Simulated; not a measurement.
# Ta: one candidate structure, part 2 of 3

Aim: relax Ta from this start, alpha-gallium type (Cmce, No. 64), and see where it ends.

DFT PBE, scalar-relativistic, plane waves, PAW.

### 4 Rough relaxation on the coarse mesh

input.yaml reads:

```yaml
crystal:
  lattice:
    - [0.0, 2.3848465305, 5.0506212959]
    - [1.5846385996, 0.0, 5.0506212959]
    - [1.5846385996, 2.3848465305, 0.0]
  atoms:
    - { symbol: Ta, position: [0.1354375597, 0.1354375597, 0.8645624403] }
    - { symbol: Ta, position: [0.8645624403, 0.8645624403, 0.1354375597] }
basis:
  ecutwfc: 420
kpoints:
  mp_grid: { grid: [6, 6, 6] }
hamiltonian:
  xc: pbe
scf:
  occupations: { method: gaussian, width: 0.1 }
  lower_state_search: "off"
output:
  forces: true
  stress: true
  eigenvalues: true
relax:
  adjacent_minimum: "off"
  f_tol: 0.04
  max_steps: 70
  cell: { stress_tol: 0.4 }
```

Standard output:

```text
Warning: RAYON_NUM_THREADS=1 ignored (pool sized by the plan → 1); use --threads N
Engine: dft, x86_64-unknown-linux-gnu
Pseudopotentials: kind: paw
Pseudopotential: Ta, paw, valence charge 13, recommended cutoff 420 eV (normal), Ta.paw
Functional definition: PBE
  parameter kappa = 0.804
  parameter beta = 0.06672455060314922
  exchange = pbe_x(kappa = kappa, mu = beta*pi^2/3)
  correlation = pbe_c(beta = beta)
Crystal: 2 atoms, lattice volume = 38.174 Å³
Basis set: ecut = 420 eV, 751 PW (Γ), exchange–correlation on 80×72×40 points (8 copies of the dense FFT grid, shifted against one another)
Bands: 17, of which v1, the nominal top of the filled ones, is band 13 counted from 1 (12 counted from 0)
Symmetry: 8 space group operations
Space group: Fmmm (ITA 69), of the structure as read, at distance tolerance 3.4e-5 Å
k-points: 46 of 216
Non-local potential: Ta, projectors of the file, l = 0: 3, l = 1: 2, l = 2: 2, l = 3: 1
PAW form: soft (Blöchl's): semilocal exchange-correlation on the pseudo side does not see the compensation charge
PAW one-centre angular grid: Ta, 590 points (default); XC on 64 Gauss nodes
Initial density: superposition of atomic densities (neutral atoms: chi_scale 0, normalization atom), corrected by the library's trained network
Initial wavefunctions: pseudopotential atomic-orbital guess
Functional: x = pbe(κ = 0.804, μ = 0.2195149727645171), c = pbe(β = 0.06672455060314922)
SCF iter   1: F=—  HF=-19863.712937 eV  |F-HF|=—  |Δ(HF+E_count)|=         —  Δρ=8.95e-3  dr2=3.76e-2  ethr=1.77e-3  ⟨swp⟩=5.2  Hψ=3512  notcnv=0
preconditioner: auto → Kerker (q_TF=auto, 2.559 Å⁻¹)  [metal: Δε(μ)=0.043 eV  Ē_g=4.595 eV  σ=0.100 eV  W_gap=0.24  n_scr=12 (ndim 8)  ℏωp=19.0 eV  f_vac=0.000  D(μ)=1.93/eV (n_scr^D=18)]
SCF iter   2: F=—  HF=-19863.706122 eV  |F-HF|=—  |Δ(HF+E_count)|=   6.82e-3  Δρ=4.96e-3  dr2=1.33e-2  ethr=1.45e-4  ⟨swp⟩=1.0  Hψ=1150  notcnv=0
SCF iter   3: F=—  HF=-19863.702868 eV  |F-HF|=—  |Δ(HF+E_count)|=   3.25e-3  Δρ=6.07e-4  dr2=1.42e-4  ethr=5.12e-5  ⟨swp⟩=2.1  Hψ=1002  notcnv=0
SCF iter   4: F=—  HF=-19863.702849 eV  |F-HF|=—  |Δ(HF+E_count)|=   1.82e-5  Δρ=1.20e-4  dr2=7.52e-6  ethr=5.46e-7  ⟨swp⟩=2.3  Hψ=1117  notcnv=0
SCF iter   5: F=—  HF=-19863.702850 eV  |F-HF|=—  |Δ(HF+E_count)|=   1.12e-7  Δρ=3.93e-5  dr2=5.84e-7  ethr=2.89e-8  ⟨swp⟩=2.3  Hψ=1070  notcnv=0
SCF iter   6: F=-19863.702849 eV  HF=-19863.702849 eV  |F-HF|=5.06e-10  |Δ(HF+E_count)|=   8.13e-8  Δρ=6.98e-6  dr2=1.37e-8  ethr=3.85e-10  ⟨swp⟩=5.6  Hψ=3426  notcnv=0
SCF 1 converged in 6 iterations: F = -19863.702849 eV  dr2 = 1.37e-8
relax step   1: F+E_penalty+E_count = -19863.70284944 eV  Δ(F+E_penalty+E_count) = +0.000e0 eV  max|allowed force component| = 1.409e-1 eV/Å  Δτ_max = 0.0000 Å  P = +0.118 GPa  Ω = 38.174 Å³  (6 SCF iters, dr2 threshold 1.00e-7 eV, accepted)
Crystal: 2 atoms, lattice volume = 38.021 Å³
Basis set: ecut = 420 eV, 733 PW (Γ), exchange–correlation on 80×72×40 points (8 copies of the dense FFT grid, shifted against one another)
Initial density: handed on by an earlier stage of this run
Initial wavefunctions: those handed on with the density
iter 1 solved again at ethr=2.74e-5 eV; its pass at ethr=3.10e-3 eV (dr2=7.12e-3 eV) is discarded
SCF iter   1: F=—  HF=-19863.710310 eV  |F-HF|=—  |Δ(HF+E_count)|=         —  Δρ=5.13e-3  dr2=7.47e-3  ethr=2.74e-5  ⟨swp⟩=2.1  Hψ=5422  notcnv=0
preconditioner: auto → Kerker (q_TF=auto, 2.561 Å⁻¹)  [metal: Δε(μ)=0.020 eV  Ē_g=4.572 eV  σ=0.100 eV  W_gap=0.11  n_scr=12 (ndim 8)  ℏωp=19.0 eV  f_vac=0.000  D(μ)=1.71/eV (n_scr^D=14)]
SCF iter   2: F=—  HF=-19863.709515 eV  |F-HF|=—  |Δ(HF+E_count)|=   7.95e-4  Δρ=3.08e-3  dr2=2.87e-3  ethr=2.74e-5  ⟨swp⟩=1.0  Hψ=782  notcnv=0
SCF iter   3: F=—  HF=-19863.709018 eV  |F-HF|=—  |Δ(HF+E_count)|=   4.97e-4  Δρ=2.86e-4  dr2=1.91e-5  ethr=1.10e-5  ⟨swp⟩=2.1  Hψ=966  notcnv=0
SCF iter   4: F=—  HF=-19863.709017 eV  |F-HF|=—  |Δ(HF+E_count)|=   5.91e-7  Δρ=4.32e-5  dr2=4.50e-7  ethr=7.33e-8  ⟨swp⟩=2.3  Hψ=1142  notcnv=0
iter 5 did not close the SCF: its close was put off for the readings that it lacked (scf_convergence_deferred on its scf_iter line)
SCF iter   5: F=-19863.709017 eV  HF=-19863.709017 eV  |F-HF|=6.96e-9  |Δ(HF+E_count)|=   4.30e-8  Δρ=1.00e-5  dr2=3.74e-8  ethr=1.73e-9  ⟨swp⟩=1.9  Hψ=1113  notcnv=0
SCF iter   6: F=-19863.709017 eV  HF=-19863.709017 eV  |F-HF|=4.15e-10  |Δ(HF+E_count)|=   3.77e-9  Δρ=1.50e-6  dr2=9.54e-10  ethr=1.44e-10  ⟨swp⟩=2.2  Hψ=2527  notcnv=0
SCF 2 converged in 6 iterations: F = -19863.709017 eV  dr2 = 9.54e-10
relax step   2: F+E_penalty+E_count = -19863.70901718 eV  Δ(F+E_penalty+E_count) = -6.168e-3 eV  max|allowed force component| = 5.063e-1 eV/Å  Δτ_max = 0.0101 Å  P = +1.748 GPa  Ω = 38.021 Å³  energy of the carried Pulay correction = +5.021e-5 eV  (6 SCF iters, dr2 threshold 2.00e-7 eV, accepted)
Crystal: 2 atoms, lattice volume = 38.252 Å³
Basis set: ecut = 420 eV, 749 PW (Γ), exchange–correlation on 80×72×40 points (8 copies of the dense FFT grid, shifted against one another)
iter 1 solved again at ethr=3.05e-5 eV; its pass at ethr=3.10e-3 eV (dr2=7.92e-3 eV) is discarded
SCF iter   1: F=—  HF=-19863.721470 eV  |F-HF|=—  |Δ(HF+E_count)|=         —  Δρ=3.01e-3  dr2=8.22e-3  ethr=3.05e-5  ⟨swp⟩=1.8  Hψ=4559  notcnv=0
preconditioner: auto → Kerker (q_TF=auto, 2.558 Å⁻¹)  [metal: Δε(μ)=0.025 eV  Ē_g=4.535 eV  σ=0.100 eV  W_gap=0.14  n_scr=12 (ndim 8)  ℏωp=19.0 eV  f_vac=0.000  D(μ)=1.61/eV (n_scr^D=14)]
SCF iter   2: F=—  HF=-19863.720466 eV  |F-HF|=—  |Δ(HF+E_count)|=   1.00e-3  Δρ=1.68e-3  dr2=3.08e-3  ethr=3.05e-5  ⟨swp⟩=1.0  Hψ=782  notcnv=0
SCF iter   3: F=—  HF=-19863.719777 eV  |F-HF|=—  |Δ(HF+E_count)|=   6.89e-4  Δρ=2.59e-4  dr2=6.35e-5  ethr=1.18e-5  ⟨swp⟩=2.0  Hψ=989  notcnv=0
SCF iter   4: F=—  HF=-19863.719759 eV  |F-HF|=—  |Δ(HF+E_count)|=   1.86e-5  Δρ=8.69e-5  dr2=6.88e-6  ethr=2.44e-7  ⟨swp⟩=2.0  Hψ=1010  notcnv=0
iter 5 did not close the SCF: its close was put off for the readings that it lacked (scf_convergence_deferred on its scf_iter line)
SCF iter   5: F=-19863.719758 eV  HF=-19863.719758 eV  |F-HF|=6.09e-8  |Δ(HF+E_count)|=   1.15e-6  Δρ=1.91e-5  dr2=1.58e-7  ethr=2.65e-8  ⟨swp⟩=2.0  Hψ=1002  notcnv=0
SCF iter   6: F=-19863.719758 eV  HF=-19863.719758 eV  |F-HF|=3.33e-9  |Δ(HF+E_count)|=   2.97e-8  Δρ=2.94e-6  dr2=5.15e-9  ethr=6.08e-10  ⟨swp⟩=2.6  Hψ=2675  notcnv=0
SCF 3 converged in 6 iterations: F = -19863.719758 eV  dr2 = 5.15e-9
relax step   3: F+E_penalty+E_count = -19863.71975763 eV  Δ(F+E_penalty+E_count) = -1.074e-2 eV  max|allowed force component| = 1.658e-1 eV/Å  Δτ_max = 0.0129 Å  P = +0.075 GPa  Ω = 38.252 Å³  energy of the carried Pulay correction = -2.559e-5 eV  (6 SCF iters, dr2 threshold 2.00e-7 eV, accepted)
Crystal: 2 atoms, lattice volume = 37.951 Å³
iter 1 solved again at ethr=3.01e-5 eV; its pass at ethr=3.10e-3 eV (dr2=7.82e-3 eV) is discarded
SCF iter   1: F=—  HF=-19863.720471 eV  |F-HF|=—  |Δ(HF+E_count)|=         —  Δρ=3.59e-3  dr2=7.73e-3  ethr=3.01e-5  ⟨swp⟩=1.0  Hψ=4814  notcnv=0
preconditioner: auto → Kerker (q_TF=auto, 2.562 Å⁻¹)  [metal: Δε(μ)=0.038 eV  Ē_g=4.553 eV  σ=0.100 eV  W_gap=0.21  n_scr=12 (ndim 8)  ℏωp=19.1 eV  f_vac=0.000  D(μ)=1.46/eV (n_scr^D=14)]
SCF iter   2: F=—  HF=-19863.719573 eV  |F-HF|=—  |Δ(HF+E_count)|=   8.98e-4  Δρ=2.05e-3  dr2=2.95e-3  ethr=2.97e-5  ⟨swp⟩=1.0  Hψ=782  notcnv=0
SCF iter   3: F=—  HF=-19863.718952 eV  |F-HF|=—  |Δ(HF+E_count)|=   6.21e-4  Δρ=2.65e-4  dr2=5.11e-5  ethr=1.13e-5  ⟨swp⟩=2.0  Hψ=999  notcnv=0
SCF iter   4: F=—  HF=-19863.718936 eV  |F-HF|=—  |Δ(HF+E_count)|=   1.62e-5  Δρ=7.56e-5  dr2=2.59e-6  ethr=1.97e-7  ⟨swp⟩=2.0  Hψ=1004  notcnv=0
iter 5 did not close the SCF: its close was put off for the readings that it lacked (scf_convergence_deferred on its scf_iter line)
SCF iter   5: F=-19863.718936 eV  HF=-19863.718936 eV  |F-HF|=1.46e-8  |Δ(HF+E_count)|=   2.61e-7  Δρ=1.40e-5  dr2=6.94e-8  ethr=9.95e-9  ⟨swp⟩=2.0  Hψ=998  notcnv=0
SCF iter   6: F=-19863.718936 eV  HF=-19863.718936 eV  |F-HF|=2.15e-10  |Δ(HF+E_count)|=   1.19e-8  Δρ=1.79e-6  dr2=1.00e-9  ethr=2.67e-10  ⟨swp⟩=2.5  Hψ=2552  notcnv=0
SCF 4 converged in 6 iterations: F = -19863.718936 eV  dr2 = 1.00e-9
relax step   4: F+E_penalty+E_count = -19863.71893577 eV  Δ(F+E_penalty+E_count) = +8.219e-4 eV  max|allowed force component| = 1.344e-1 eV/Å  Δτ_max = 0.0159 Å  P = +1.215 GPa  Ω = 37.951 Å³  energy of the carried Pulay correction = +7.353e-5 eV  (6 SCF iters, dr2 threshold 2.00e-7 eV, rejected (line search))
Crystal: 2 atoms, lattice volume = 38.246 Å³
Basis set: ecut = 420 eV, 741 PW (Γ), exchange–correlation on 80×72×40 points (8 copies of the dense FFT grid, shifted against one another)
iter 1 solved again at ethr=5.95e-6 eV; its pass at ethr=3.10e-3 eV (dr2=1.55e-3 eV) is discarded
SCF iter   1: F=—  HF=-19863.721684 eV  |F-HF|=—  |Δ(HF+E_count)|=         —  Δρ=1.71e-3  dr2=1.55e-3  ethr=5.95e-6  ⟨swp⟩=1.6  Hψ=4846  notcnv=0
preconditioner: auto → Kerker (q_TF=auto, 2.558 Å⁻¹)  [metal: Δε(μ)=0.049 eV  Ē_g=4.533 eV  σ=0.100 eV  W_gap=0.27  n_scr=12 (ndim 8)  ℏωp=19.0 eV  f_vac=0.000  D(μ)=1.50/eV (n_scr^D=14)]
SCF iter   2: F=—  HF=-19863.721514 eV  |F-HF|=—  |Δ(HF+E_count)|=   1.70e-4  Δρ=9.75e-4  dr2=5.81e-4  ethr=5.95e-6  ⟨swp⟩=1.0  Hψ=782  notcnv=0
SCF iter   3: F=—  HF=-19863.721398 eV  |F-HF|=—  |Δ(HF+E_count)|=   1.16e-4  Δρ=1.18e-4  dr2=9.85e-6  ethr=2.24e-6  ⟨swp⟩=2.0  Hψ=1001  notcnv=0
SCF iter   4: F=—  HF=-19863.721395 eV  |F-HF|=—  |Δ(HF+E_count)|=   3.12e-6  Δρ=3.36e-5  dr2=4.27e-7  ethr=3.79e-8  ⟨swp⟩=2.0  Hψ=1003  notcnv=0
SCF iter   5: F=—  HF=-19863.721395 eV  |F-HF|=—  |Δ(HF+E_count)|=   2.82e-7  Δρ=6.30e-6  dr2=1.46e-8  ethr=1.64e-9  ⟨swp⟩=2.1  Hψ=1017  notcnv=0
SCF iter   6: F=-19863.721395 eV  HF=-19863.721395 eV  |F-HF|=3.27e-11  |Δ(HF+E_count)|=   2.66e-9  Δρ=8.49e-7  dr2=2.17e-10  ethr=4.92e-12  ⟨swp⟩=5.0  Hψ=2776  notcnv=0
SCF 5 converged in 6 iterations: F = -19863.721395 eV  dr2 = 2.17e-10
relax step   5: F+E_penalty+E_count = -19863.72139501 eV  Δ(F+E_penalty+E_count) = -1.637e-3 eV  max|allowed force component| = 1.047e-2 eV/Å  Δτ_max = 0.0080 Å  P = -0.073 GPa  Ω = 38.246 Å³  energy of the carried Pulay correction = -2.380e-5 eV  (6 SCF iters, accepted)
Initial wavefunctions: pseudopotential atomic-orbital guess (no wavefunctions were taken with the density)
iter 1 solved again at ethr=1.08e-7 eV; its pass at ethr=3.10e-3 eV (dr2=2.82e-5 eV) is discarded
SCF iter   1: F=—  HF=-19863.721506 eV  |F-HF|=—  |Δ(HF+E_count)|=         —  Δρ=2.75e-4  dr2=7.62e-7  ethr=1.08e-7  ⟨swp⟩=3.1  Hψ=5468  notcnv=0
preconditioner: auto → Kerker (q_TF=auto, 2.558 Å⁻¹)  [metal: Δε(μ)=0.037 eV  Ē_g=4.530 eV  σ=0.100 eV  W_gap=0.20  n_scr=12 (ndim 8)  ℏωp=19.0 eV  f_vac=0.000  D(μ)=1.49/eV (n_scr^D=14)]
SCF iter   2: F=—  HF=-19863.721546 eV  |F-HF|=—  |Δ(HF+E_count)|=   4.10e-5  Δρ=1.40e-4  dr2=2.00e-7  ethr=2.93e-9  ⟨swp⟩=1.4  Hψ=817  notcnv=0
iter 3 did not close the SCF: its close was put off for the readings that it lacked (scf_convergence_deferred on its scf_iter line)
SCF iter   3: F=-19863.721561 eV  HF=-19863.721561 eV  |F-HF|=2.76e-10  |Δ(HF+E_count)|=   1.44e-5  Δρ=1.41e-6  dr2=1.63e-10  ethr=7.68e-10  ⟨swp⟩=2.0  Hψ=1164  notcnv=0
iter 4 did not close the SCF: its close was put off for the readings that it lacked (scf_convergence_deferred on its scf_iter line)
SCF iter   4: F=-19863.721561 eV  HF=-19863.721561 eV  |F-HF|=3.64e-12  |Δ(HF+E_count)|=  3.27e-10  Δρ=2.29e-7  dr2=5.54e-12  ethr=1.00e-12  ⟨swp⟩=2.0  Hψ=1354  notcnv=0
iter 5 did not close the SCF: its close was put off for the readings that it lacked (scf_convergence_deferred on its scf_iter line)
SCF iter   5: F=-19863.721561 eV  HF=-19863.721561 eV  |F-HF|=3.64e-12  |Δ(HF+E_count)|=  7.28e-12  Δρ=2.89e-8  dr2=2.75e-13  ethr=1.00e-12  ⟨swp⟩=1.0  Hψ=782  notcnv=0
iter 6 did not close the SCF: its close was put off for the readings that it lacked (scf_convergence_deferred on its scf_iter line)
SCF iter   6: F=-19863.721561 eV  HF=-19863.721561 eV  |F-HF|=3.64e-12  |Δ(HF+E_count)|=  7.28e-12  Δρ=4.28e-9  dr2=9.63e-15  ethr=1.00e-12  ⟨swp⟩=1.0  Hψ=782  notcnv=0
SCF iter   7: F=-19863.721561 eV  HF=-19863.721561 eV  |F-HF|=1.09e-11  |Δ(HF+E_count)|=  7.28e-12  Δρ=8.87e-10  dr2=4.53e-16  ethr=1.00e-12  ⟨swp⟩=1.0  Hψ=1748  notcnv=0
SCF 6 converged in 7 iterations: F = -19863.721561 eV  dr2 = 4.53e-16
relax step   6: F+E_penalty+E_count = -19863.72156085 eV  Δ(F+E_penalty+E_count) = -1.658e-4 eV  max|allowed force component| = 1.054e-2 eV/Å  Δτ_max = 0.0000 Å  P = -0.069 GPa  Ω = 38.246 Å³  stress off target by 1.80e-1 GPa  SCF on the basis re-selected at this cell (its energy is not comparable with the rows above)  (7 SCF iters)
basis re-selected at this cell: Δ(F+E_penalty+E_count) = -1.658e-4 eV, ΔP = +0.004 GPa vs the last step (what re-selecting the basis moved, of the pressure what is left beyond the Pulay correction that the steps carried, after the strain that the cell walked since its last selection, with what the two solves' SCF thresholds leave and, on support functions, any second-order correction that the steps lacked; it is no measure of the basis error at this ecutwfc). This SCF's stress stands 1.80e-1 GPa from its target on what of the cell is left free (relax.cell.stress_tol is 4.00e-1 GPa) and its largest allowed force component is 1.05e-2 eV/Å (relax.f_tol is 4.00e-2 eV/Å): within both
SCF converged after 7 iterations
Free energy (F): -19863.721561 eV
Harris-Foulkes:  -19863.721561 eV  (|F-HF|=1.09e-11)
Internal energy: -19863.714089 eV  (E = F + TS)
E sigma→0 (E₀):  -19863.717825 eV
Entropy (-TS):   -0.007472 eV (-3.736 meV/atom)
Fermi energy:    17.844423 eV
--- Per-component energies (eV) ---
  E_band       = -239.956847
  E_kinetic    = 730.498656
  E_local      = -1215.367083  (includes V_loc(G=0)·N_el)
  E_nonlocal   = 30.009899
  E_hartree    = 423.801356
  E_xc         = -436.074493
  E_vxc        = -406.981333  (∫ρ·V_xc dr)
  E_paw        = -16793.173085  (= ΣΔE_a)
  E_vpaw       = -225.719990  (= ΣTr[D̂ρ^β])
  E_aug_tail   = 0.000292  (compensation charges beyond the density's cutoff)
  E_ewald      = -2603.409632
  E_smearing   = -0.007472  (= −TS)
  E_closure    = 0.000000  (closes the sum)
  Σ components = -19863.721561   (vs F -19863.721561, Δ=0.00e0)
--- Forces (eV/Å), atoms counted from 1 ---
  atom   1  Ta    -0.00000000    -0.00000000    -0.01054479
  atom   2  Ta     0.00000000     0.00000000     0.01054479
  max |Σ_I F_I| component: 3.47e-18 eV/Å
--- Stress (GPa, compression-positive) ---
        0.019458       0.000000      -0.000000
        0.000000      -0.179559       0.000000
       -0.000000       0.000000      -0.046414
  P = ⅓ Tr σ = -0.0688 GPa (-0.688 kbar)
--- Band table (eV; the first three rows and the last of 46) ---
  k-point 0: bands = ["-49.7943", "-49.6905", "-16.9967", "-15.9290", "-15.8023", "-15.7764", "-15.7320", "-15.6513", "9.7896", "13.3394", "16.1536", "17.6390", "17.9891", "18.1805", "19.3482", "19.8992", "20.4995"]
  k-point 1: bands = ["-49.7713", "-49.6794", "-16.9154", "-16.1377", "-16.0101", "-15.7983", "-15.7788", "-15.7404", "10.7743", "14.2820", "16.3417", "16.6414", "17.1711", "17.9366", "19.6843", "19.9261", "20.3712"]
  k-point 2: bands = ["-49.7222", "-49.6601", "-16.7834", "-16.5701", "-16.3711", "-15.9448", "-15.8491", "-15.7994", "12.8081", "14.5425", "15.4873", "16.0114", "17.0721", "19.0272", "19.5202", "20.4540", "21.9520"]
  k-point 45: bands = ["-49.7542", "-49.7311", "-16.4519", "-16.3661", "-15.9790", "-15.7502", "-15.7010", "-15.6826", "11.4427", "11.7783", "15.4795", "17.2553", "18.1227", "18.6724", "19.1821", "19.6257", "19.8439"]
--- Relaxed structure (5 steps of the walk, 4 accepted, 1 SCFs on fresh bases) ---
  F+E_penalty+E_count = -19863.72156085 eV   max|allowed force component| = 1.054e-2 eV/Å   (the final SCF, on the basis selected at the relaxed cell)
  cell:  # Å, volume = 38.2464 Å³
    - [0.0, 2.4415093824026077, 5.135950324950825]
    - [1.5250393861926366, 0.0, 5.135950324950825]
    - [1.5250393861926366, 2.4415093824026077, 0.0]
  atoms:
    - { symbol: Ta, position: [0.13436492690994195, 0.13436492690994162, 0.8656350730900579] }
    - { symbol: Ta, position: [0.8656350730900584, 0.8656350730900579, 0.13436492690994162] }
```

Wall time 5.9 s (1 thread of an x86-64 CPU, shared host); peak memory 0.36 GiB.

Step by step:

```csv
step,E - E(step 1) (eV/cell),largest force component (eV/Å),pressure (GPa),volume (Å³)
1,0.0000,0.1409,0.12,38.17
2,-0.0062,0.5063,1.75,38.02
3,-0.0169,0.1658,0.08,38.25
4,-0.0161,0.1344,1.22,37.95
5,-0.0185,0.0105,-0.07,38.25
6,-0.0187,0.0105,-0.07,38.25
```

Step 1 is the start. Step 6 repeats the geometry before it on a plane-wave basis chosen anew for that cell, so its energy need not be comparable with the rows above. The walk judges its steps with a correction for the finite basis (Pulay term) that this column leaves out, so accepted steps can climb here and lower ones be refused.

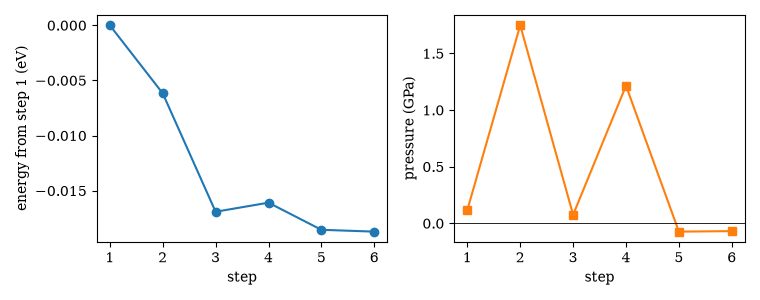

Energy and pressure along the relaxation.

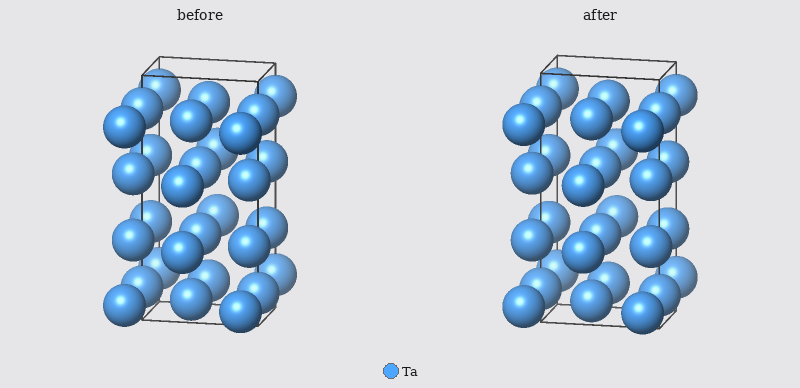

The structure before (left) and after (right) the relaxation, drawn at the same scale.

Lengths and angles in the start's conventional setting:

|  | before | after | change |
| --- | --- | --- | --- |
| a (Å) | 3.169 | 3.050 | -3.8 % |
| b (Å) | 4.770 | 4.883 | +2.4 % |
| c (Å) | 10.101 | 10.272 | +1.7 % |
| volume (Å³/atom) | 19.09 | 19.12 | +0.2 % |
| shortest distance (Å) | 2.736 | 2.760 | +0.9 % |
| space group (0.01 Å) | Fmmm | Fmmm | same |

Forces and stress were held to the start's 8 operations: a distortion of lower symmetry was not tested.

(Continued in part 3 of 3.)
